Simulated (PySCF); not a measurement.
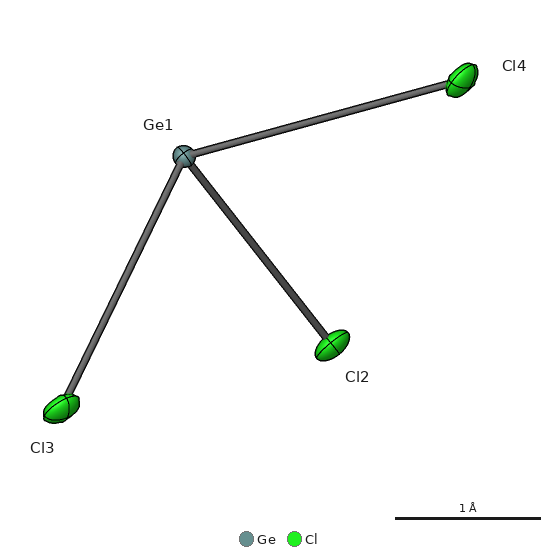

Displacement ellipsoids at the 50 % level, enlarged 2 times, from the internal vibrations of the free molecule (harmonic, no overall translation or rotation; no half-axis is drawn under 0.075 Å). The species has charge −1 and is a spin singlet. Vibrations computed with RKS-based PBE, Ge def2-SVPD, Cl def2-SVPD; non-relativistic; density fitting (PySCF 2.14.0). Temperature: 0 K (zero-point motion alone).

List U_eq and the three principal root-mean-square amplitudes for each kind of atom.

| atom | U_eq (Å²) | rms amplitudes (Å) |
| --- | --- | --- |
| Ge1 | 0.00057 | 0.023, 0.023, 0.026 |
| Cl2, Cl3, Cl4 | 0.0016 | 0.025, 0.045, 0.046 |

The PySCF run behind this (4 atoms in its input) took 23 s on 4 threads (processor not recorded).
